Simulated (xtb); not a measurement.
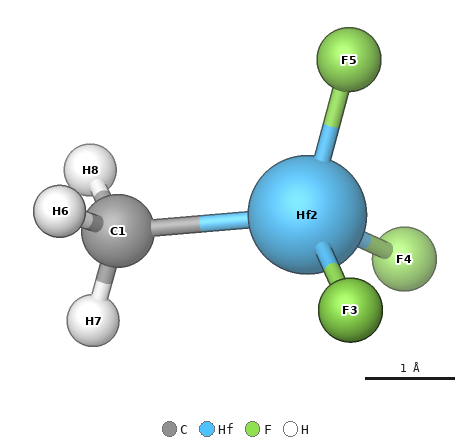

Figure 1. The structure as given in the input (ball-and-stick view, seen at a tilt; atoms are numbered from 1 in the order of the input). Sticks mark near contacts.

## Energy and gradient calculation, with input and output: CH3F3Hf

- system: CH3F3Hf
- method: GFN1-xTB (xtb 6.7.1)

The geometry comes from this level: GFN2-xTB.

**What the program printed**
```
* xtb version 6.7.1
   ID    Z sym.   atoms
    1    6 c      1
    2   72 hf     2
    3    9 f      3-5
    4    1 h      6-8

           -------------------------------------------------
          |                Calculation Setup                |
           -------------------------------------------------

          program call               : xtb coord --json --gfn 1 --grad
          coordinate file            : coord
          omp threads                :                     1

           -------------------------------------------------
          |                 G F N 1 - x T B                 |
           -------------------------------------------------

      * Hamiltonian:
        H0-scaling (s, p, d)           1.850000    2.250000    2.000000
        zeta-weighting                 0.000000
      * Dispersion:
        s8                             2.400000
        a1                             0.630000
        a2                             5.000000
        s9                             0.000000
      * Repulsion:
        kExp                           1.500000
        rExp                           1.000000
      * Coulomb:
        alpha                          2.000000
        third order                    atomic
        anisotropic                    false
      * Halogen bond correction:
        rad-scale                      1.300000
        damping                        0.440000

          ...................................................
          :                      SETUP                      :
          :.................................................:
          :  # basis functions                  32          :
          :  # atomic orbitals                  31          :
          :  # shells                           17          :
          :  # electrons                        32          :
          :  # halogen bonds                     0          :
          :  max. iterations                   250          :
          :  Hamiltonian                  GFN1-xTB          :
          :  restarted?                      false          :
          :  GBSA solvation                  false          :
          :  PC potential                    false          :
          :  electronic temp.          300.0000000     K    :
          :  accuracy                    1.0000000          :
          :  -> integral cutoff          0.2500000E+02      :
          :  -> integral neglect         0.1000000E-07      :
          :  -> SCF convergence          0.1000000E-05 Eh   :
          :  -> wf. convergence          0.2000000E-04 e    :
          :  Broyden damping             0.4000000          :
          :  net charge                          0          :
          :  unpaired electrons                  0          :
          ...................................................

 iter      E             dE          RMSdq      gap      omega  full diag
   1    -20.4920757 -0.204921E+02  0.807E+00    2.88       0.0  T
   2    -20.4763278  0.157479E-01  0.555E+00    3.78       1.0  T
   3    -20.0796243  0.396704E+00  0.625E+00    1.83       1.0  T
   4    -20.5061620 -0.426538E+00  0.125E+00    3.47       1.0  T
   5    -20.5193414 -0.131794E-01  0.658E-01    3.28       1.0  T
   6    -20.5226311 -0.328972E-02  0.306E-01    3.20       1.0  T
   7    -20.5234322 -0.801072E-03  0.948E-02    3.15       1.0  T
   8    -20.5235016 -0.694126E-04  0.436E-02    3.13       1.0  T
   9    -20.5235186 -0.169975E-04  0.135E-02    3.13       2.6  T
  10    -20.5235204 -0.178457E-05  0.127E-04    3.12     279.4  T
  11    -20.5235204 -0.151932E-09  0.165E-05    3.12    2140.0  T
  12    -20.5235204 -0.142109E-12  0.249E-06    3.12   14194.2  T

   *** convergence criteria satisfied after 12 iterations ***

         #    Occupation            Energy/Eh            Energy/eV
      -------------------------------------------------------------
         1        2.0000           -0.8288336             -22.5537
       ...           ...                  ...                  ...
        10        2.0000           -0.5234382             -14.2435
        11        2.0000           -0.5187717             -14.1165
        12        2.0000           -0.5186894             -14.1143
        13        2.0000           -0.5171665             -14.0728
        14        2.0000           -0.5170753             -14.0703
        15        2.0000           -0.5142325             -13.9930
        16        2.0000           -0.4547733             -12.3750 (HOMO)
        17                         -0.3399958              -9.2518 (LUMO)
        18                         -0.3399627              -9.2509
        19                         -0.3044336              -8.2841
        20                         -0.2968546              -8.0778
        21                         -0.2968034              -8.0764
       ...                                ...                  ...
        31                          0.4994456              13.5906
      -------------------------------------------------------------
                  HL-Gap            0.1147775 Eh            3.1233 eV
             Fermi-level           -0.3973846 Eh          -10.8134 eV

 SCC (total)                   0 d,  0 h,  0 min,  0.006 sec
 SCC setup                      ...        0 min,  0.000 sec (  0.946%)
 Dispersion                     ...        0 min,  0.000 sec (  0.686%)
 classical contributions        ...        0 min,  0.000 sec (  0.212%)
 integral evaluation            ...        0 min,  0.001 sec ( 24.895%)
 iterations                     ...        0 min,  0.002 sec ( 30.400%)
 molecular gradient             ...        0 min,  0.002 sec ( 41.078%)
 printout                       ...        0 min,  0.000 sec (  1.660%)

         :::::::::::::::::::::::::::::::::::::::::::::::::::::
         ::                     SUMMARY                     ::
         :::::::::::::::::::::::::::::::::::::::::::::::::::::
         :: total energy             -20.450754364766 Eh    ::
         :: gradient norm              0.040466156396 Eh/a0 ::
         :: HOMO-LUMO gap              3.123254957702 eV    ::
         ::.................................................::
         :: SCC energy               -20.523520416556 Eh    ::
         :: -> electrostatic           0.188777875225 Eh    ::
         :: repulsion energy           0.074522971837 Eh    ::
         :: dispersion energy         -0.001756920047 Eh    ::
         :: halogen bond corr.         0.000000000000 Eh    ::
         :: add. restraining           0.000000000000 Eh    ::
         :: total charge               0.000000000000 e     ::
         :::::::::::::::::::::::::::::::::::::::::::::::::::::

           -------------------------------------------------
          |                Property Printout                |
           -------------------------------------------------

    * Orbital Energies and Occupations

         #    Occupation            Energy/Eh            Energy/eV
      -------------------------------------------------------------
         1        2.0000           -0.8288336             -22.5537
       ...           ...                  ...                  ...
         4        2.0000           -0.6596952             -17.9512
         5        2.0000           -0.5413885             -14.7319
         6        2.0000           -0.5387406             -14.6599
         7        2.0000           -0.5387055             -14.6589
         8        2.0000           -0.5288988             -14.3921
         9        2.0000           -0.5234962             -14.2451
        10        2.0000           -0.5234382             -14.2435
        11        2.0000           -0.5187717             -14.1165
        12        2.0000           -0.5186894             -14.1143
        13        2.0000           -0.5171665             -14.0728
        14        2.0000           -0.5170753             -14.0703
        15        2.0000           -0.5142325             -13.9930
        16        2.0000           -0.4547733             -12.3750 (HOMO)
        17                         -0.3399958              -9.2518 (LUMO)
        18                         -0.3399627              -9.2509
        19                         -0.3044336              -8.2841
        20                         -0.2968546              -8.0778
        21                         -0.2968034              -8.0764
        22                         -0.1594639              -4.3392
        23                         -0.0985506              -2.6817
        24                         -0.0985024              -2.6804
        25                         -0.0272975              -0.7428
        26                          0.0417697               1.1366
        27                          0.0420674               1.1447
       ...                                ...                  ...
        31                          0.4994456              13.5906
      -------------------------------------------------------------
                  HL-Gap            0.1147775 Eh            3.1233 eV
             Fermi-level           -0.3973846 Eh          -10.8134 eV

  Mulliken/CM5 charges         n(s)   n(p)   n(d)
     1c    -0.36037 -0.57153   0.977  3.383  0.000
     2hf    1.38902  1.93685   0.640  1.111  0.860
     3f    -0.42337 -0.58271   1.765  5.658  0.000
     4f    -0.42326 -0.58273   1.765  5.658  0.000
     5f    -0.42324 -0.58305   1.765  5.658  0.000
     6h     0.08038  0.12770   0.920  0.000  0.000
     7h     0.08041  0.12770   0.920  0.000  0.000
     8h     0.08044  0.12778   0.920  0.000  0.000

Wiberg/Mayer (AO) data.
largest (>0.10) Wiberg bond orders for each atom

 ---------------------------------------------------------------------------
     #   Z sym  total        # sym  WBO       # sym  WBO       # sym  WBO
 ---------------------------------------------------------------------------
     1   6 c    3.836 --     2 hf   1.033     7 h    0.913     6 h    0.913
                             8 h    0.913
     2  72 hf   4.153 --     1 c    1.033     5 f    0.969     4 f    0.969
                             3 f    0.968
     3   9 f    1.046 --     2 hf   0.968
     4   9 f    1.046 --     2 hf   0.969
     5   9 f    1.046 --     2 hf   0.969
     6   1 h    0.988 --     1 c    0.913
     7   1 h    0.988 --     1 c    0.913
     8   1 h    0.988 --     1 c    0.913
 ---------------------------------------------------------------------------

Topologies differ in total number of bonds
Writing topology from bond orders to xtbtopo.mol

 dipole moment from electron density (au)
     X       Y       Z
  -1.0121  -0.1742   0.6162  total (Debye):    3.044

           -------------------------------------------------
          | TOTAL ENERGY              -20.450754364766 Eh   |
          | GRADIENT NORM               0.040466156396 Eh/α |
          | HOMO-LUMO GAP               3.123254957702 eV   |
           -------------------------------------------------

------------------------------------------------------------------------
------------------------------------------------------------------------
 total:
 *  cpu-time:     0 d,  0 h,  0 min,  0.011 sec
 * ratio c/w:     1.000 speedup
 SCF:
 *  cpu-time:     0 d,  0 h,  0 min,  0.006 sec
 * ratio c/w:     1.000 speedup
```

**Standard error**
```
normal termination of xtb
```

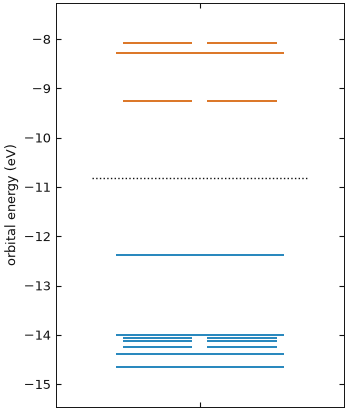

Figure 2. Orbital energies near the frontier; the dotted line parts filled from empty levels, and levels within 0.02 eV of each other stand side by side. Highest filled −12.38 eV, lowest empty −9.25 eV, 3.13 eV apart.

This output came from the following input.

**Input (coord)**
```
$coord
     -1.919224749431     -0.334443729536      1.162011491294  c
      1.592812355925      0.275011842917     -0.961587138516  hf
      4.353097511643     -1.322109088572      0.538912096221  f
      1.381673256020     -0.957316357474     -4.256154561450  f
      2.410610233618      3.691731162546     -1.212939610352  f
     -1.777495290084      0.258665711939      3.151723025173  h
     -2.510538951088     -2.329673263700      1.205928726430  h
     -3.530934366602      0.718133721880      0.372105971200  h
$end
```

Launched with:
```bash
xtb coord --json --gfn 1 --grad > run.log
```

**Summary**

```json
{"quantity": "outcome", "value": "converged"}
{"quantity": "electrons treated", "value": "32"}
{"quantity": "total energy", "value": "−20.450754 hartree"}
{"quantity": "dispersion energy", "value": "−0.001757 hartree"}
{"quantity": "basis functions", "value": "32"}
{"quantity": "largest force", "value": "1.632 eV/Å"}
{"quantity": "HOMO", "value": "−12.38 eV"}
{"quantity": "LUMO", "value": "−9.25 eV"}
{"quantity": "dipole moment", "value": "3.04 D"}
{"quantity": "hardware", "value": "1 thread of Intel Xeon @ 2.90GHz (Ice Lake), 16 GiB of memory available, shared host"}
{"quantity": "peak memory", "value": "0.072 GiB"}
```
